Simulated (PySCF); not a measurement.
# C2H8AlN: core binding energies at several levels of theory, part 2 of 3

PySCF 2.14.0. Atoms count from 0. The steps go on from the part before.

### Step 6. Core holes by ΔSCF: PBE, X2C

What the job is given:

```
{"job": {"kind": "xps", "xc": "PBE"}, "charge": 0, "multiplicity": 1}
C      2.216323    -0.062902     0.301600
N      0.803300    -0.080936     0.595645
Al    -0.570940     0.083979    -0.525569
C     -2.390981     0.035791     0.191836
H      2.750277     0.766858     0.802135
H      2.728106    -0.999614     0.592248
H      2.375289     0.063363    -0.781111
H      0.627754    -0.199375     1.589396
H     -0.193342     0.270794    -2.060487
H     -3.151513    -0.057815    -0.599363
H     -2.620510     0.956653     0.755368
H     -2.532135    -0.805556     0.891000
```

Method: delta-SCF UKS PBE, pcX-2 on the ionised atom, pcseg-1 elsewhere, spin-free X2C.

Output:

```text
ground state, core basis on atom 0 (C), 131 functions
  cycle   1  E = -378.23267879  |g| = 6.65e-01
  cycle   2  E = -377.81252419  |g| = 1.39e+00
  cycle   3  E = -378.32607222  |g| = 2.97e-01
  cycle   4  E = -378.34872657  |g| = 5.92e-02
  cycle   5  E = -378.34963647  |g| = 1.85e-02
  cycle   6  E = -378.34975267  |g| = 4.68e-03
  cycle   7  E = -378.34975935  |g| = 1.79e-03
  cycle   8  E = -378.34975849  |g| = 3.67e-04
  E(ground) = -378.34993455 Eh
hole in C 1s of atom 0
  cycle   1  E = -367.12565860  |g| = 1.52e+00
  cycle   2  E = -364.82518764  |g| = 2.53e+00
  cycle   3  E = -367.32030910  |g| = 8.01e-01
  cycle   4  E = -367.55601092  |g| = 5.26e-01
  cycle   5  E = -367.66762250  |g| = 1.20e-01
  cycle   6  E = -367.67302289  |g| = 5.32e-02
  cycle   7  E = -367.67438858  |g| = 1.27e-02
  cycle   8  E = -367.67447836  |g| = 2.72e-03
  cycle   9  E = -367.67448331  |g| = 4.66e-04
  E(ion) = -367.67479310 Eh   <S^2> = 0.7610   hole on atom = 1.000   binding energy = 290.485 eV
ground state, core basis on atom 1 (N), 131 functions
  cycle   1  E = -378.36327433  |g| = 9.17e-02
  cycle   2  E = -378.36285674  |g| = 4.96e-02
  cycle   3  E = -378.36222983  |g| = 7.31e-02
  cycle   4  E = -378.36338107  |g| = 4.44e-03
  cycle   5  E = -378.36338609  |g| = 8.23e-04
  cycle   6  E = -378.36338688  |g| = 1.58e-04
  E(ground) = -378.36358629 Eh
hole in N 1s of atom 1
  cycle   1  E = -362.83858948  |g| = 1.89e+00
  cycle   2  E = -361.86650319  |g| = 2.33e+00
  cycle   3  E = -363.49616165  |g| = 3.85e-01
  cycle   4  E = -363.53788176  |g| = 1.57e-01
  cycle   5  E = -363.54856698  |g| = 6.58e-02
  cycle   6  E = -363.55090731  |g| = 7.03e-03
  cycle   7  E = -363.55092773  |g| = 2.75e-03
  cycle   8  E = -363.55093210  |g| = 6.47e-04
  cycle   9  E = -363.55093203  |g| = 1.72e-04
  E(ion) = -363.55113977 Eh   <S^2> = 0.7589   hole on atom = 1.000   binding energy = 403.067 eV
ground state, core basis on atom 2 (Al), 142 functions
  cycle   1  E = -378.39611240  |g| = 2.27e-01
  cycle   2  E = -378.39602183  |g| = 4.54e-02
  cycle   3  E = -378.39540162  |g| = 6.41e-02
  cycle   4  E = -378.39622705  |g| = 2.12e-02
  cycle   5  E = -378.39632534  |g| = 1.76e-03
  cycle   6  E = -378.39632548  |g| = 3.67e-04
  E(ground) = -378.39641747 Eh
hole in Al 1s of atom 2
  cycle   1  E = -319.92491078  |g| = 4.04e+00
  cycle   2  E = -319.49213792  |g| = 2.36e+00
  cycle   3  E = -320.28551528  |g| = 1.07e+00
  cycle   4  E = -320.75851726  |g| = 6.31e-01
  cycle   5  E = -320.91874198  |g| = 2.45e-01
  cycle   6  E = -320.94874237  |g| = 7.14e-02
  cycle   7  E = -320.95103667  |g| = 2.52e-02
  cycle   8  E = -320.95138597  |g| = 5.42e-03
  cycle   9  E = -320.95139971  |g| = 2.23e-03
  cycle  10  E = -320.95140196  |g| = 3.05e-04
  E(ion) = -320.95140947 Eh   <S^2> = 0.7521   hole on atom = 1.000   binding energy = 1563.158 eV
hole in Al 2p of atom 2
  cycle   1  E = -375.19955621  |g| = 1.08e+00
  cycle   2  E = -374.75426332  |g| = 1.24e+00
  cycle   3  E = -375.27488946  |g| = 5.98e-01
  cycle   4  E = -375.46585358  |g| = 1.52e-01
  cycle   5  E = -375.47459953  |g| = 7.06e-02
  cycle   6  E = -375.47712904  |g| = 3.08e-02
  cycle   7  E = -375.47767973  |g| = 6.02e-03
  cycle   8  E = -375.47769949  |g| = 2.25e-03
  cycle   9  E = -375.47770215  |g| = 9.87e-04
  cycle  10  E = -375.47770260  |g| = 2.59e-04
  E(ion) = -375.47770967 Eh   <S^2> = 0.7576   hole on atom = 1.003   binding energy = 79.422 eV
  2p3/2 = 79.117 eV   2p1/2 = 79.583 eV
ground state, core basis on atom 3 (C), 131 functions
  cycle   1  E = -378.35050466  |g| = 7.50e-02
  cycle   2  E = -378.35009823  |g| = 4.79e-02
  cycle   3  E = -378.34979363  |g| = 6.05e-02
  cycle   4  E = -378.35067140  |g| = 6.67e-03
  cycle   5  E = -378.35068408  |g| = 1.41e-03
  cycle   6  E = -378.35068484  |g| = 2.42e-04
  E(ground) = -378.35044408 Eh
hole in C 1s of atom 3
  cycle   1  E = -367.17194884  |g| = 1.52e+00
  cycle   2  E = -365.70343727  |g| = 2.13e+00
  cycle   3  E = -367.55447655  |g| = 5.99e-01
  cycle   4  E = -367.53446188  |g| = 6.25e-01
  cycle   5  E = -367.72574998  |g| = 1.26e-01
  cycle   6  E = -367.73447680  |g| = 3.13e-02
  cycle   7  E = -367.73490731  |g| = 1.27e-02
  cycle   8  E = -367.73499355  |g| = 2.73e-03
  cycle   9  E = -367.73499996  |g| = 7.81e-04
  cycle  10  E = -367.73499986  |g| = 1.86e-04
  E(ion) = -367.73480977 Eh   <S^2> = 0.7605   hole on atom = 1.000   binding energy = 288.866 eV
```

Run time: 14 s. Hardware: 1 thread of Arm Neoverse V2, shared host; peak memory 0.47 GiB.

The holes in one table. −ε is the ground-state orbital energy:

```tsv
hole	stands for	environment	ΔSCF (eV; 2p as the shell's mean)	−ε (eV)	⟨S²⟩
C1s on C0	C0	methyl carbon bonded to N	290.49	269.5	0.761
N1s on N1	N1	nitrogen bonded to C, Al, H	403.07	380.0	0.759
Al1s on Al2	Al2	aluminium bonded to C, N, H	1563.16	1508.6	0.752
Al2p on Al2	Al2	aluminium bonded to C, N, H	79.27	67.9	0.758
C1s on C3	C3	methyl carbon bonded to Al	288.87	268.3	0.760
```

With the spin-orbit splitting: Al2 2p3/2 79.12, 2p1/2 79.58 eV. The table gives each 2p level as the mean over the whole 2p shell (two parts 2p3/2, one part 2p1/2), which differs a little from the single hole in the log.

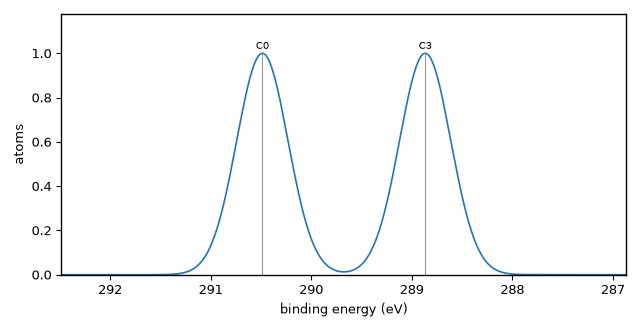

The C1s photoelectron lines, weighted by the number of atoms. Lines are broadened to a width of 0.60 eV (Gaussian).

### Step 7. Core holes by ΔSCF: HF, X2C

Same as in step 6 but for these lines:

```diff
@@ -1,2 +1,2 @@
-{"job": {"kind": "xps", "xc": "PBE"}, "charge": 0, "multiplicity": 1}
+{"job": {"kind": "xps", "xc": "HF"}, "charge": 0, "multiplicity": 1}
 C      2.216323    -0.062902     0.301600
```

Level: delta-SCF UKS HF, pcX-2 on the ionised atom, pcseg-1 elsewhere, spin-free X2C.

Output:

```text
ground state, core basis on atom 0 (C), 131 functions
  cycle   1  E = -377.16565228  |g| = 3.43e-01
  cycle   2  E = -377.20449103  |g| = 1.23e-01
  cycle   3  E = -377.20849834  |g| = 5.46e-02
  cycle   4  E = -377.20931792  |g| = 7.28e-03
  cycle   5  E = -377.20933657  |g| = 2.22e-03
  cycle   6  E = -377.20933889  |g| = 5.18e-04
  cycle   7  E = -377.20933906  |g| = 1.46e-04
  E(ground) = -377.20933906 Eh
hole in C 1s of atom 0
  cycle   1  E = -365.96177997  |g| = 1.49e+00
  cycle   2  E = -366.31848925  |g| = 7.52e-01
  cycle   3  E = -366.50118318  |g| = 1.06e-01
  cycle   4  E = -366.50596066  |g| = 2.47e-02
  cycle   5  E = -366.50656575  |g| = 1.66e-02
  cycle   6  E = -366.50703302  |g| = 9.38e-03
  cycle   7  E = -366.50727229  |g| = 2.72e-03
  cycle   8  E = -366.50729042  |g| = 7.17e-04
  cycle   9  E = -366.50729119  |g| = 2.55e-04
  E(ion) = -366.50729119 Eh   <S^2> = 0.7903   hole on atom = 1.000   binding energy = 291.218 eV
ground state, core basis on atom 1 (N), 131 functions
  cycle   1  E = -377.22545119  |g| = 3.25e-02
  cycle   2  E = -377.22559538  |g| = 6.08e-03
  cycle   3  E = -377.22560487  |g| = 3.06e-03
  cycle   4  E = -377.22560706  |g| = 5.98e-04
  cycle   5  E = -377.22560724  |g| = 1.84e-04
  E(ground) = -377.22560724 Eh
hole in N 1s of atom 1
  cycle   1  E = -361.69729282  |g| = 1.85e+00
  cycle   2  E = -362.11079788  |g| = 1.04e+00
  cycle   3  E = -362.39906230  |g| = 1.08e-01
  cycle   4  E = -362.40330324  |g| = 2.19e-02
  cycle   5  E = -362.40383169  |g| = 1.22e-02
  cycle   6  E = -362.40405470  |g| = 5.21e-03
  cycle   7  E = -362.40410126  |g| = 1.71e-03
  cycle   8  E = -362.40410604  |g| = 5.03e-04
  cycle   9  E = -362.40410638  |g| = 2.02e-04
  E(ion) = -362.40410638 Eh   <S^2> = 0.7774   hole on atom = 1.000   binding energy = 403.314 eV
ground state, core basis on atom 2 (Al), 142 functions
  cycle   1  E = -377.25869213  |g| = 6.45e-02
  cycle   2  E = -377.25890674  |g| = 9.49e-03
  cycle   3  E = -377.25891955  |g| = 5.06e-03
  cycle   4  E = -377.25892542  |g| = 7.13e-04
  cycle   5  E = -377.25892561  |g| = 1.49e-04
  E(ground) = -377.25892561 Eh
hole in Al 1s of atom 2
  cycle   1  E = -318.69881614  |g| = 3.96e+00
  cycle   2  E = -319.60134350  |g| = 9.56e-01
  cycle   3  E = -319.68111006  |g| = 8.18e-02
  cycle   4  E = -319.68286005  |g| = 3.69e-02
  cycle   5  E = -319.68347266  |g| = 6.92e-03
  cycle   6  E = -319.68351977  |g| = 2.85e-03
  cycle   7  E = -319.68353425  |g| = 1.80e-03
  cycle   8  E = -319.68354582  |g| = 1.29e-03
  cycle   9  E = -319.68355582  |g| = 8.72e-04
  cycle  10  E = -319.68356222  |g| = 5.26e-04
  cycle  11  E = -319.68356465  |g| = 2.76e-04
  E(ion) = -319.68356465 Eh   <S^2> = 0.7565   hole on atom = 1.000   binding energy = 1566.705 eV
hole in Al 2p of atom 2
  cycle   1  E = -374.08773691  |g| = 1.06e+00
  cycle   2  E = -374.33225837  |g| = 3.26e-01
  cycle   3  E = -374.34906993  |g| = 3.45e-02
  cycle   4  E = -374.34973541  |g| = 2.00e-02
  cycle   5  E = -374.34999260  |g| = 6.86e-03
  cycle   6  E = -374.35011337  |g| = 5.09e-03
  cycle   7  E = -374.35020426  |g| = 4.01e-03
  cycle   8  E = -374.35033127  |g| = 2.27e-03
  cycle   9  E = -374.35037665  |g| = 7.84e-04
  cycle  10  E = -374.35037986  |g| = 3.07e-04
  E(ion) = -374.35037986 Eh   <S^2> = 0.7798   hole on atom = 1.003   binding energy = 79.146 eV
  2p3/2 = 78.966 eV   2p1/2 = 79.367 eV
ground state, core basis on atom 3 (C), 131 functions
  cycle   1  E = -377.21028476  |g| = 2.49e-02
  cycle   2  E = -377.21035194  |g| = 3.98e-03
  cycle   3  E = -377.21035611  |g| = 2.08e-03
  cycle   4  E = -377.21035717  |g| = 3.70e-04
  E(ground) = -377.21035717 Eh
hole in C 1s of atom 3
  cycle   1  E = -366.01406118  |g| = 1.49e+00
  cycle   2  E = -366.38086342  |g| = 7.54e-01
  cycle   3  E = -366.56692149  |g| = 9.43e-02
  cycle   4  E = -366.57071491  |g| = 2.05e-02
  cycle   5  E = -366.57124891  |g| = 1.36e-02
  cycle   6  E = -366.57154721  |g| = 7.22e-03
  cycle   7  E = -366.57166821  |g| = 2.09e-03
  cycle   8  E = -366.57167794  |g| = 5.34e-04
  cycle   9  E = -366.57167834  |g| = 2.11e-04
  E(ion) = -366.57167834 Eh   <S^2> = 0.7840   hole on atom = 1.000   binding energy = 289.493 eV
```

It took 12 s on 1 thread of Arm Neoverse V2, shared host; peak memory 0.45 GiB.

Binding energies by hole, beside the orbital energy of the ground state; the difference holds orbital relaxation and, for a density functional, its self-interaction error:

```tsv
hole	stands for	environment	ΔSCF (eV; 2p as the shell's mean)	−ε (eV)	⟨S²⟩
C1s on C0	C0	methyl carbon bonded to N	291.22	306.1	0.790
N1s on N1	N1	nitrogen bonded to C, Al, H	403.31	422.5	0.777
Al1s on Al2	Al2	aluminium bonded to C, N, H	1566.71	1593.5	0.756
Al2p on Al2	Al2	aluminium bonded to C, N, H	79.10	86.2	0.780
C1s on C3	C3	methyl carbon bonded to Al	289.49	304.7	0.784
```

With the spin-orbit splitting: Al2 2p3/2 78.97, 2p1/2 79.37 eV. The table gives each 2p level as the mean over the whole 2p shell (two parts 2p3/2, one part 2p1/2), which differs a little from the single hole in the log.

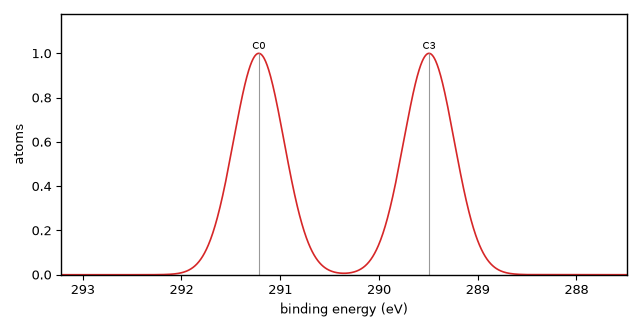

The C1s photoelectron lines, weighted by the number of atoms. Lines are broadened to a width of 0.60 eV (Gaussian).

### Step 8. Core holes by ΔSCF: SCAN, X2C

Same as in step 7 but for these lines:

```diff
@@ -1,2 +1,2 @@
-{"job": {"kind": "xps", "xc": "HF"}, "charge": 0, "multiplicity": 1}
+{"job": {"kind": "xps", "basis": "pcX-1"}, "charge": 0, "multiplicity": 1}
 C      2.216323    -0.062902     0.301600
```

Method: delta-SCF UKS SCAN, pcX-1 on the ionised atom, pcseg-1 elsewhere, spin-free X2C.

Output:

```text
ground state, core basis on atom 0 (C), 110 functions
  cycle   1  E = -378.46290415  |g| = 6.39e-01
  cycle   2  E = -378.24454313  |g| = 1.09e+00
  cycle   3  E = -378.55477530  |g| = 2.10e-01
  cycle   4  E = -378.56621126  |g| = 4.35e-02
  cycle   5  E = -378.56673441  |g| = 1.17e-02
  cycle   6  E = -378.56677927  |g| = 2.18e-03
  cycle   7  E = -378.56677964  |g| = 1.08e-03
  cycle   8  E = -378.56678093  |g| = 3.46e-04
  E(ground) = -378.60467532 Eh
hole in C 1s of atom 0
  cycle   1  E = -367.30953092  |g| = 1.50e+00
  cycle   2  E = -366.25568318  |g| = 1.99e+00
  cycle   3  E = -367.76134714  |g| = 4.41e-01
  cycle   4  E = -367.81443976  |g| = 3.02e-01
  cycle   5  E = -367.85772531  |g| = 6.77e-02
  cycle   6  E = -367.85945315  |g| = 2.21e-02
  cycle   7  E = -367.85969872  |g| = 7.27e-03
  cycle   8  E = -367.85974064  |g| = 2.83e-03
  cycle   9  E = -367.85974938  |g| = 1.13e-03
  cycle  10  E = -367.85975166  |g| = 2.91e-04
  E(ion) = -367.89691733 Eh   <S^2> = 0.7708   hole on atom = 1.000   binding energy = 291.373 eV
ground state, core basis on atom 1 (N), 110 functions
  cycle   1  E = -378.56701240  |g| = 5.02e-02
  cycle   2  E = -378.56635896  |g| = 7.32e-02
  cycle   3  E = -378.56749443  |g| = 1.18e-02
  cycle   4  E = -378.56751910  |g| = 5.83e-03
  cycle   5  E = -378.56752830  |g| = 3.68e-04
  E(ground) = -378.60404642 Eh
hole in N 1s of atom 1
  cycle   1  E = -363.01803616  |g| = 1.86e+00
  cycle   2  E = -362.41825804  |g| = 2.04e+00
  cycle   3  E = -363.68043082  |g| = 3.70e-01
  cycle   4  E = -363.72157933  |g| = 8.91e-02
  cycle   5  E = -363.72465562  |g| = 4.72e-02
  cycle   6  E = -363.72593782  |g| = 6.77e-03
  cycle   7  E = -363.72595924  |g| = 2.48e-03
  cycle   8  E = -363.72596237  |g| = 9.89e-04
  cycle   9  E = -363.72596354  |g| = 2.72e-04
  E(ion) = -363.76237071 Eh   <S^2> = 0.7649   hole on atom = 1.000   binding energy = 403.863 eV
ground state, core basis on atom 2 (Al), 122 functions
  cycle   1  E = -378.64433395  |g| = 1.56e-01
  cycle   2  E = -378.64384070  |g| = 6.71e-02
  cycle   3  E = -378.64336290  |g| = 7.50e-02
  cycle   4  E = -378.64468239  |g| = 1.10e-02
  cycle   5  E = -378.64470105  |g| = 1.34e-03
  cycle   6  E = -378.64470284  |g| = 2.07e-04
  E(ground) = -378.64614388 Eh
hole in Al 1s of atom 2
  cycle   1  E = -320.08718110  |g| = 3.97e+00
  cycle   2  E = -320.05057792  |g| = 2.06e+00
  cycle   3  E = -320.61861095  |g| = 9.02e-01
  cycle   4  E = -320.97713065  |g| = 4.67e-01
  cycle   5  E = -321.07137596  |g| = 1.52e-01
  cycle   6  E = -321.08351151  |g| = 4.23e-02
  cycle   7  E = -321.08436670  |g| = 1.45e-02
  cycle   8  E = -321.08448204  |g| = 3.43e-03
  cycle   9  E = -321.08448852  |g| = 1.52e-03
  cycle  10  E = -321.08449060  |g| = 5.95e-04
  cycle  11  E = -321.08449181  |g| = 3.47e-04
  E(ion) = -321.09076674 Eh   <S^2> = 0.7534   hole on atom = 1.000   binding energy = 1566.162 eV
hole in Al 2p of atom 2
  cycle   1  E = -375.41947386  |g| = 1.06e+00
  cycle   2  E = -375.20907339  |g| = 1.03e+00
  cycle   3  E = -375.54763842  |g| = 5.05e-01
  cycle   4  E = -375.68701404  |g| = 1.16e-01
  cycle   5  E = -375.69207745  |g| = 5.26e-02
  cycle   6  E = -375.69359217  |g| = 2.01e-02
  cycle   7  E = -375.69383011  |g| = 4.93e-03
  cycle   8  E = -375.69385016  |g| = 2.05e-03
  cycle   9  E = -375.69385720  |g| = 1.44e-03
  cycle  10  E = -375.69386240  |g| = 8.72e-04
  cycle  11  E = -375.69386507  |g| = 3.24e-04
  E(ion) = -375.70278998 Eh   <S^2> = 0.7627   hole on atom = 1.003   binding energy = 80.093 eV
  2p3/2 = 79.653 eV   2p1/2 = 80.202 eV
ground state, core basis on atom 3 (C), 110 functions
  cycle   1  E = -378.56667254  |g| = 3.44e-02
  cycle   2  E = -378.56644353  |g| = 4.33e-02
  cycle   3  E = -378.56692975  |g| = 4.28e-03
  cycle   4  E = -378.56693238  |g| = 2.07e-03
  cycle   5  E = -378.56693338  |g| = 8.18e-04
  cycle   6  E = -378.56693436  |g| = 1.06e-04
  E(ground) = -378.60524873 Eh
hole in C 1s of atom 3
  cycle   1  E = -367.35886203  |g| = 1.50e+00
  cycle   2  E = -366.86064414  |g| = 1.67e+00
  cycle   3  E = -367.87584694  |g| = 3.36e-01
  cycle   4  E = -367.88016026  |g| = 2.85e-01
  cycle   5  E = -367.92222726  |g| = 5.10e-02
  cycle   6  E = -367.92359125  |g| = 8.53e-03
  cycle   7  E = -367.92362475  |g| = 4.17e-03
  cycle   8  E = -367.92363593  |g| = 1.23e-03
  cycle   9  E = -367.92363769  |g| = 4.56e-04
  E(ion) = -367.96118093 Eh   <S^2> = 0.7661   hole on atom = 1.000   binding energy = 289.640 eV
```

Run time: 17 s. Hardware: 1 thread of Arm Neoverse V2, shared host; peak memory 0.45 GiB.

Binding energies by hole, beside the orbital energy of the ground state; the difference holds orbital relaxation and, for a density functional, its self-interaction error:

```tsv
hole	stands for	environment	ΔSCF (eV; 2p as the shell's mean)	−ε (eV)	⟨S²⟩
C1s on C0	C0	methyl carbon bonded to N	291.37	273.9	0.771
N1s on N1	N1	nitrogen bonded to C, Al, H	403.86	385.0	0.765
Al1s on Al2	Al2	aluminium bonded to C, N, H	1566.16	1517.4	0.753
Al2p on Al2	Al2	aluminium bonded to C, N, H	79.84	70.0	0.763
C1s on C3	C3	methyl carbon bonded to Al	289.64	272.6	0.766
```

With the spin-orbit splitting: Al2 2p3/2 79.65, 2p1/2 80.20 eV. The table gives each 2p level as the mean over the whole 2p shell (two parts 2p3/2, one part 2p1/2), which differs a little from the single hole in the log.

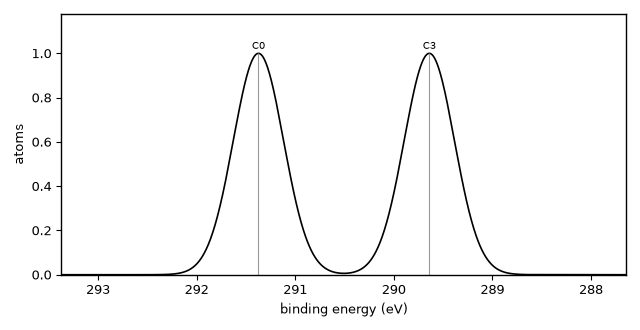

The C1s photoelectron lines, weighted by the number of atoms. Lines are broadened to a width of 0.60 eV (Gaussian).

(Part 2 of 3 ends here.)
